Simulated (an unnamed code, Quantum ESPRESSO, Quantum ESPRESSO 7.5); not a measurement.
## honeycomb SnS, 1 layer against a metal electrode

Aim: potential against charge for honeycomb SnS, 1 layer facing a metal electrode, and the capacitance that follows.

Method: plane-wave DFT, LDA, GBRV ultrasoft pseudopotentials (geometry by the unnamed code with PAW datasets; geometry under PBE), in Quantum ESPRESSO 7.5.

### 1. The structure

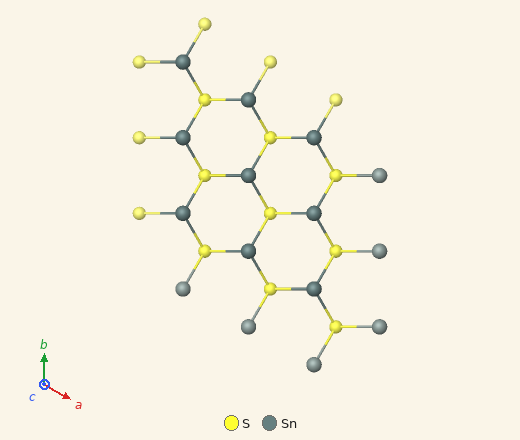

Start, viewed from above; sulfur yellow, tin teal. 3×3×1 cells are drawn. Some periodic images of atoms are drawn too.

The cell holds 2 atoms: 1 S and 1 Sn. Its edges and angles: a = 3.750 Å, b = 3.750 Å, c = 17.460 Å, α = 90.0°, β = 90.0°, γ = 120.0°. It derives from SnS. Vacuum lies along c.

Coordinates:

```cif
data_structure
_symmetry_space_group_name_H-M 'P 1'
_symmetry_Int_Tables_number 1
_cell_length_a 3.7500
_cell_length_b 3.7500
_cell_length_c 17.4600
_cell_angle_alpha 90.000
_cell_angle_beta 90.000
_cell_angle_gamma 120.000
_cell_volume 212.64
loop_
_atom_site_label
_atom_site_type_symbol
_atom_site_fract_x
_atom_site_fract_y
_atom_site_fract_z
_atom_site_occupancy
S1 S 0.66667 0.33333 0.45819 1
Sn2 Sn 0.33333 0.66667 0.54181 1
```

This sheet is a model structure: its symmetry is held, and its stability is not tested here.

### 2. Geometry from the unnamed code

A relaxation in the unnamed code fixes the structure of this slab for the runs on it.

input.yaml reads:

```yaml
crystal:
  lattice:
    - [3.75, 0.0, 0.0]
    - [-1.875, 3.2475952642, 0.0]
    - [0.0, 0.0, 17.46]
  atoms:
    - { symbol: S, position: [0.6666666667, 0.3333333333, 0.4581901489] }
    - { symbol: Sn, position: [0.3333333333, 0.6666666667, 0.5418098511] }
kpoints:
  mp_grid: { grid: [12, 12, 1] }
hamiltonian:
  xc: pbe
scf:
  occupations: { method: fermi_dirac, width: 0.05 }
  convergence: { dr2_threshold: 1.0e-08 }
efield:
  axis: 3
  dipole_correction: true
  ramp_position: 0.97
  ramp_width: 0.04
relax:
  f_tol: 0.01
  cell: { fix: [c, alpha, beta] }
output:
  write_potential: true
  write_density: true
  volumetric_format: npy
```

Launch:

```sh
> dft run input.yaml --threads 4 --pin off --max-ram 8192MiB --backend cpu --events-out ev --progress --plain --runs-dir out
```

Numbers of over 12 decimals in the logs are rounded to 6 here.

The log of the run:

```text
Warning: relax.cell: scf.convergence.dr2_threshold = 1e-8 eV is looser than the 2e-10 eV advised for a relaxation that steers and ends on the stress (1e-10 eV for each atom of the cell: 2). What an SCF threshold leaves in a stress goes as its square root, and in the free energy as the threshold itself, and one threshold admits the most on a small cell: [figures from the program's tests cut] Set scf.convergence.dr2_threshold to 2e-10 eV or tighter. The threshold is an SCF's pass mark: one that does not reach it within its budget of iterations ends unconverged, or closes short of it on a stop that the run arms, and scf.convergence.dr2_threshold's page says what that costs each kind of run
Engine: dft, aarch64-unknown-linux-gnu
Pseudopotentials: kind: paw
Pseudopotential: S, paw, valence charge 6, recommended cutoff 420 eV (normal), S.paw
Pseudopotential: Sn, paw, valence charge 14, recommended cutoff 420 eV (normal), Sn.paw
Functional definition: PBE
  parameter kappa = 0.804
  parameter beta = 0.066725
  exchange = pbe_x(kappa = kappa, mu = beta*pi^2/3)
  correlation = pbe_c(beta = beta)
Crystal: 2 atoms, lattice volume = 212.636 Å³
Basis set: ecut = 420 eV, 4175 PW (Γ), exchange–correlation on 54×54×240 points (8 copies of the dense FFT grid, shifted against one another)
Bands: 14, of which v1, the nominal top of the filled ones, is band 10 counted from 1 (9 counted from 0)
Symmetry: 6 space group operations
Space group: P3m1 (ITA 156), of the structure as read, at distance tolerance 6.0e-5 Å
k-points: 19 of 144 (time reversal used)
Non-local potential: S, projectors of the file, l = 0: 2, l = 1: 2, l = 2: 2
Non-local potential: Sn, projectors of the file, l = 0: 2, l = 1: 2, l = 2: 2, l = 3: 2
PAW form: soft (Blöchl's): semilocal exchange-correlation on the pseudo side does not see the compensation charge
PAW one-centre angular grid: S, 110 points (default); XC on 64 Gauss nodes
PAW one-centre angular grid: Sn, 590 points (default); XC on 64 Gauss nodes
Initial density: superposition of atomic densities (neutral atoms: chi_scale 0, normalization atom), corrected by the library's trained network
Initial wavefunctions: pseudopotential atomic-orbital guess
Functional: x = pbe(κ = 0.804, μ = 0.219515), c = pbe(β = 0.066725)
SCF iter   1: F=—  HF=-6926.947669 eV  |F-HF|=—  |Δ(HF+E_count)|=         —  Δρ=1.85e-3  dr2=4.08e-2  ethr=1.77e-3  p=0.109 e·Å  D=9.27e-2 V/Å  ΔV_dip=-1.62 eV  dr2_dipole=1.01e-2  V_vac-E_F(+/−)=3.85/5.47 eV  ⟨swp⟩=7.4  Hψ=1913  notcnv=0
efield: sawtooth ramp at fractional position 0.9700 (set: `efield.ramp_position`, or a place that a band, a saddle search or an elastic batch's reference lends), width 0.0400; the density the first Hamiltonian is built on has a dipole p = 0.109 e·Å; the dipole correction subtracts the counter field D = 9.27e-2 V/Å, which shifts the + side's vacuum level by -1.62 eV against the − side's; the planar-averaged density in the ramp window peaks in size at 9.0e-6 e/Å³
preconditioner: auto → none  [insulator: Δε(μ)=2.328 eV  Ē_g=9.113 eV  σ=0.050 eV  W_gap=1.00  n_scr=10 (ndim 8)  ℏωp=8.1 eV  f_vac=0.683  D(μ)=0.00/eV (n_scr^D=0)  ε∞_Penn≈1.8]
SCF iter   2: F=—  HF=-6926.981441 eV  |F-HF|=—  |Δ(HF+E_count)|=   3.38e-2  Δρ=4.05e-3  dr2=2.41e-1  ethr=2.04e-4  p=0.032 e·Å  D=2.72e-2 V/Å  ΔV_dip=-0.48 eV  dr2_dipole=5.26e-2  V_vac-E_F(+/−)=4.61/5.09 eV  ⟨swp⟩=3.1  Hψ=748  notcnv=0  recentre
SCF iter   3: F=—  HF=-6926.941640 eV  |F-HF|=—  |Δ(HF+E_count)|=   3.98e-2  Δρ=6.25e-4  dr2=1.99e-3  ethr=2.04e-4  p=0.089 e·Å  D=7.57e-2 V/Å  ΔV_dip=-1.32 eV  dr2_dipole=5.12e-4  V_vac-E_F(+/−)=4.12/5.44 eV  ⟨swp⟩=4.5  Hψ=615  notcnv=0
SCF iter   4: F=—  HF=-6926.941907 eV  |F-HF|=—  |Δ(HF+E_count)|=   2.67e-4  Δρ=2.44e-4  dr2=1.76e-4  ethr=9.95e-6  p=0.081 e·Å  D=6.87e-2 V/Å  ΔV_dip=-1.20 eV  dr2_dipole=3.25e-5  V_vac-E_F(+/−)=4.26/5.45 eV  ⟨swp⟩=2.3  Hψ=414  notcnv=0
SCF iter   5: F=—  HF=-6926.942287 eV  |F-HF|=—  |Δ(HF+E_count)|=   3.80e-4  Δρ=9.31e-5  dr2=1.76e-5  ethr=8.82e-7  p=0.078 e·Å  D=6.63e-2 V/Å  ΔV_dip=-1.16 eV  dr2_dipole=3.75e-8  V_vac-E_F(+/−)=4.31/5.46 eV  ⟨swp⟩=2.3  Hψ=426  notcnv=0
SCF iter   6: F=—  HF=-6926.942458 eV  |F-HF|=—  |Δ(HF+E_count)|=   1.71e-4  Δρ=1.61e-5  dr2=7.74e-7  ethr=8.80e-8  p=0.078 e·Å  D=6.60e-2 V/Å  ΔV_dip=-1.15 eV  dr2_dipole=8.90e-10  V_vac-E_F(+/−)=4.32/5.47 eV  ⟨swp⟩=3.7  Hψ=615  notcnv=0
SCF iter   7: F=—  HF=-6926.942469 eV  |F-HF|=—  |Δ(HF+E_count)|=   1.11e-5  Δρ=5.21e-6  dr2=8.50e-8  ethr=3.87e-9  p=0.078 e·Å  D=6.60e-2 V/Å  ΔV_dip=-1.15 eV  dr2_dipole=6.03e-9  V_vac-E_F(+/−)=4.32/5.47 eV  ⟨swp⟩=3.0  Hψ=532  notcnv=0
SCF iter   8: F=-6926.942469 eV  HF=-6926.942469 eV  |F-HF|=1.04e-8  |Δ(HF+E_count)|=   2.73e-8  Δρ=1.34e-6  dr2=9.11e-9  ethr=5.00e-11  p=0.078 e·Å  D=6.60e-2 V/Å  ΔV_dip=-1.15 eV  dr2_dipole=1.52e-9  V_vac-E_F(+/−)=4.32/5.47 eV  ⟨swp⟩=9.4  Hψ=1656  notcnv=0
SCF 1 converged in 8 iterations: F = -6926.942469 eV  dr2 = 9.11e-9
  greatest PAW one-centre occupation: 0.991 electrons in one spin orbital (limit 2), on the Sn atom at site 1 (counted from 0), in its partial waves of l = 2
relax step   1: F+E_penalty+E_count = -6926.94246896 eV  Δ(F+E_penalty+E_count) = +0.000e0 eV  max|allowed force component| = 4.846e-3 eV/Å  Δτ_max = 0.0000 Å  P = +0.031 GPa  Ω = 212.636 Å³  fix = [c, alpha, beta]  reactions: c -0.005 GPa  (8 SCF iters, accepted)
Initial density: handed on by an earlier stage of this run
Initial wavefunctions: pseudopotential atomic-orbital guess (no wavefunctions were taken with the density)
iter 1 solved again at ethr=2.07e-6 eV; its pass at ethr=3.10e-3 eV (dr2=4.14e-4 eV) is discarded
SCF iter   1: F=—  HF=-6926.942442 eV  |F-HF|=—  |Δ(HF+E_count)|=         —  Δρ=3.36e-6  dr2=2.05e-8  ethr=2.07e-6  p=0.078 e·Å  D=6.60e-2 V/Å  ΔV_dip=-1.15 eV  dr2_dipole=1.07e-9  V_vac-E_F(+/−)=4.32/5.47 eV  ⟨swp⟩=3.1  Hψ=2598  notcnv=0
efield: sawtooth ramp at fractional position 0.9700 (set: `efield.ramp_position`, or a place that a band, a saddle search or an elastic batch's reference lends), width 0.0400; the density the first Hamiltonian is built on has a dipole p = 0.078 e·Å; the dipole correction subtracts the counter field D = 6.60e-2 V/Å, which shifts the + side's vacuum level by -1.15 eV against the − side's; the planar-averaged density in the ramp window peaks in size at 1.2e-7 e/Å³
eigensolver tolerance schedule: the retry pair's looser diagonalisation over-reported the residual by 20178.88 of it (diagonalisation noise at an unbounded share of the residual, at the tolerance the schedule requests for it); recorded, not acted on — ethr = c·dr2/N_el stays at c = 1.0e-1
preconditioner: auto → none  [insulator: Δε(μ)=2.328 eV  Ē_g=9.184 eV  σ=0.050 eV  W_gap=1.00  n_scr=10 (ndim 8)  ℏωp=8.1 eV  f_vac=0.682  D(μ)=0.00/eV (n_scr^D=0)  ε∞_Penn≈1.8]
SCF iter   2: F=—  HF=-6926.942469 eV  |F-HF|=—  |Δ(HF+E_count)|=   2.74e-5  Δρ=2.73e-6  dr2=3.98e-8  ethr=1.03e-10  p=0.078 e·Å  D=6.61e-2 V/Å  ΔV_dip=-1.15 eV  dr2_dipole=6.27e-9  V_vac-E_F(+/−)=4.32/5.47 eV  ⟨swp⟩=4.0  Hψ=696  notcnv=0
SCF iter   3: F=—  HF=-6926.942469 eV  |F-HF|=—  |Δ(HF+E_count)|=   2.84e-9  Δρ=1.56e-6  dr2=1.87e-8  ethr=1.03e-10  p=0.078 e·Å  D=6.60e-2 V/Å  ΔV_dip=-1.15 eV  dr2_dipole=4.32e-9  V_vac-E_F(+/−)=4.32/5.47 eV  ⟨swp⟩=3.0  Hψ=455  notcnv=0
SCF iter   4: F=-6926.942469 eV  HF=-6926.942469 eV  |F-HF|=2.23e-9  |Δ(HF+E_count)|=   2.70e-9  Δρ=9.25e-7  dr2=1.38e-9  ethr=5.00e-11  p=0.078 e·Å  D=6.61e-2 V/Å  ΔV_dip=-1.15 eV  dr2_dipole=1.16e-10  V_vac-E_F(+/−)=4.32/5.47 eV  ⟨swp⟩=8.6  Hψ=1839  notcnv=0
SCF 2 converged in 4 iterations: F = -6926.942469 eV  dr2 = 1.38e-9
relax step   2: F+E_penalty+E_count = -6926.94246897 eV  Δ(F+E_penalty+E_count) = -6.905e-9 eV  max|allowed force component| = 4.896e-3 eV/Å  Δτ_max = 0.0000 Å  P = +0.031 GPa  Ω = 212.636 Å³  fix = [c, alpha, beta]  reactions: c -0.006 GPa  stress off target by 4.94e-2 GPa on what of the cell is left free  SCF on the basis re-selected at this cell (its energy is not comparable with the rows above)  (4 SCF iters)
basis re-selected at this cell: Δ(F+E_penalty+E_count) = -6.905e-9 eV, ΔP = -0.000 GPa vs the last step (what re-selecting the basis moved, of the pressure what is left beyond the Pulay correction that the steps carried, after the strain that the cell walked since its last selection, with what the two solves' SCF thresholds leave and, on support functions, any second-order correction that the steps lacked; it is no m [...]
SCF converged after 4 iterations
Free energy (F): -6926.942469 eV
Harris-Foulkes:  -6926.942469 eV  (|F-HF|=2.23e-9)
Internal energy: -6926.942469 eV  (E = F + TS)
E sigma→0 (E₀):  -6926.942469 eV
Fermi energy:    -1.856747 eV
Dipole field:    D = 0.066065 V/Å  (p = 0.077633 e·Å, saw-weighted, corrected)
Work function:   Φ+ = 4.3212 eV   Φ− = 5.4747 eV
Levels:          The Fermi level and band energies are counted from a zero that moves with the ramp; work functions are not
--- Per-component energies (eV) ---
  E_band       = -306.929064
  E_kinetic    = 291.137819
  E_local      = -7068.876021  (includes V_loc(G=0)·N_el)
  E_nonlocal   = -3.755284
  E_hartree    = 3507.640670
  E_xc         = -478.972925
  E_vxc        = -182.225532  (∫ρ·V_xc dr)
  E_paw        = -4735.173920  (= ΣΔE_a)
  E_vpaw       = -357.879038  (= ΣTr[D̂ρ^β])
  E_aug_tail   = 0.000001  (compensation charges beyond the density's cutoff)
  E_efield     = 0.002564  (sawtooth field / dipole correction)
  E_vefield    = -0.611387  (∫n·V_field dr)
  E_ewald      = 1561.054625
  E_smearing   = -0.000000  (= −TS)
  E_closure    = -0.000000  (closes the sum)
  Σ components = -6926.942469   (vs F -6926.942469, Δ=0.00e0)
--- Forces (eV/Å), atoms counted from 1 ---
  atom   1  S      0.00000000     0.00000000     0.00489381
  atom   2  Sn     0.00000000    -0.00000000    -0.00489820
  max |Σ_I F_I| component: 4.39e-6 eV/Å
--- Stress (GPa, compression-positive) ---
        0.049449      -0.000000       0.000000
       -0.000000       0.049449       0.000000
        0.000000       0.000000      -0.005530
  P = ⅓ Tr σ = 0.0311 GPa (0.311 kbar)
--- Band table (eV; the first three rows and the last of 19) ---
  k-point 0: bands = [... 6 lower, -8.6148, -3.5361, -3.5361, -3.3200, -0.2991, 2.2020, 2.4011, 2.4011]
  k-point 1: bands = [... 6 lower, -8.5853, -3.9625, -3.6221, -3.2486, 0.0221, 2.0124, 2.3269, 2.4608]
  k-point 2: bands = [... 6 lower, -8.5254, -4.7563, -3.8413, -3.1475, 0.3599, 1.4889, 2.5624, 2.6721]
  k-point 18: bands = [... 6 lower, -9.0042, -6.3470, -4.9892, -3.4263, -0.5583, 1.1515, 2.5984, 5.4131]
--- Relaxed structure (1 steps of the walk, 1 accepted, 1 SCFs on fresh bases) ---
  F+E_penalty+E_count = -6926.94246897 eV   max|allowed force component| = 4.896e-3 eV/Å   (the final SCF, on the basis selected at the relaxed cell)
  cell:  # Å, volume = 212.6363 Å³
    - [3.750000, 0.0, 0.0]
    - [-1.875000, 3.247595, 0.0]
    - [0.0, 0.0, 17.46]
  atoms:
    - { symbol: S, position: [0.666667, 0.333333, 0.4581901489] }
    - { symbol: Sn, position: [0.333333, 0.666667, 0.5418098511] }
```

Run time: 3.7 s. Hardware: 4 threads of Arm Neoverse V1, shared host; peak memory 0.47 GiB; 14 s of CPU time.

Little changed from the start: no atom moved by 0.005 Å and no cell edge by 0.1 %.

Numbers from this step:

- free energy: -6926.9425 eV
- Fermi energy: -1.857 eV
- gap by band count: 2.328 eV
- symmetry operations: 6
- dipole along the normal: 0.07763 e·Å
- vacuum level at the upper face over a Fermi level inside the gap: 4.321 eV
- vacuum level at the lower face over a Fermi level inside the gap: 5.475 eV

(Part 1 of 5 ends here.)

[Logs are printed without paths, hosts, clocks, repeated set-up lines and the standing remarks that a program may print on its own settings, such as how far it seeks lower states.]

[Hosts, paths, dates, database ids (printed as entryN), source tags and the programs' standing remarks are cut or masked in the printed files.]

[Maps of the electrostatic potential energy from the unnamed code leave out the sawtooth potential of an applied field or a dipole correction, so their vacuum need not be flat; planar profiles and work functions include it.]
